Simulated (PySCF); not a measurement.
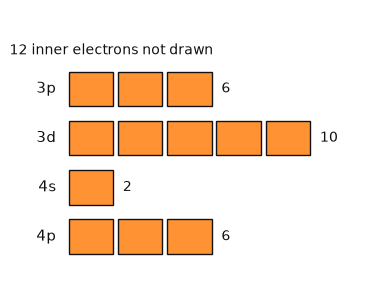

**Figure 1.** The outer shells of the nominal configuration: a box for each of the 2l + 1 orbitals, shaded by the share of the shell that is filled, with the electron count at the right.

# Atomic calculation for Kr

- system: Kr, configuration 1s2 2s2 2p6 3s2 3p6 3d10 4s2 4p6, multiplicity 1.
- method: unrestricted HF, x2c-TZVPPall plus 1 even-tempered diffuse shell per l, spin-free X2C-1e, Gaussian nucleus (PySCF)

## Key numbers

| quantity | value |
| --- | --- |
| outcome | converged |
| total energy | −2788.1798 hartree |
| SCF iterations | 1 |
| hardware | 1 CPU thread, shared host |
| CPU time | 2.8 s (integrals apart) |

## Input file
```python
from pyscf import gto, scf, dft, mp, cc
import basis_set_exchange as bse
mol = gto.M(atom="Kr 0 0 0", charge=0, spin=0, symmetry="D2h",
            basis=gto.basis.parse(bse.get_basis("x2c-TZVPPall", elements=["Kr"], fmt="nwchem", augment_diffuse=1)),
            nucmod="G")
mf = scf.UHF(mol).sfx2c1e()
mf.irrep_nelec = {'Ag': (6, 6), 'B1g': (1, 1), 'B2g': (1, 1), 'B3g': (1, 1), 'B1u': (3, 3), 'B2u': (3, 3), 'B3u': (3, 3)}
mf.kernel()
```

The script is an equivalent of what the driver set up; the driver started from orbitals of its own, so the log can be shorter than this script's would be, and it computed the properties (radii, ⟨L²⟩, response) afterwards. It held the occupations shell by shell, which the script's counts by irreducible representation don't always enforce.

## The program's output (extracts)
```
damping factor = 0
level_shift factor = 0
DIIS = <class 'pyscf.scf.diis.CDIIS'>
diis_start_cycle = 1
diis_space = 10
diis_damp = 0
SCF conv_tol = 1e-09
SCF conv_tol_grad = None
number electrons alpha = 18  beta = 18
cycle= 1 E= -2788.17978888586  delta_E= -5.37e-11  |g|= 1.98e-06  |ddm|= 1.9e-05
converged SCF energy = -2788.17978888586  <S^2> = -7.1054274e-15  2S+1 = 1
```

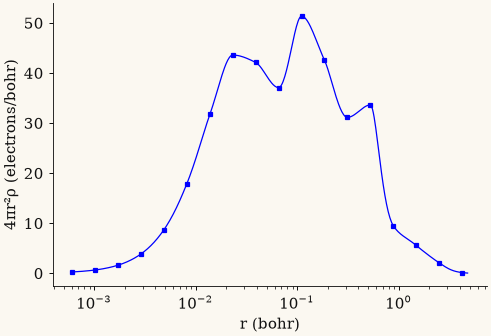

**Figure 2.** Spherically averaged radial density 4πr²ρ of the mean field; markers are the stored points, which are sparse, and the line is a monotone interpolation between them. The largest stored value is 51.4 electrons/bohr at r = 0.11 bohr. Root-mean-square radii of the shells: 2s 0.199, 3s 0.565, 3p 0.581, 3d 0.612, 4s 1.72, 4p 2.10 bohr.
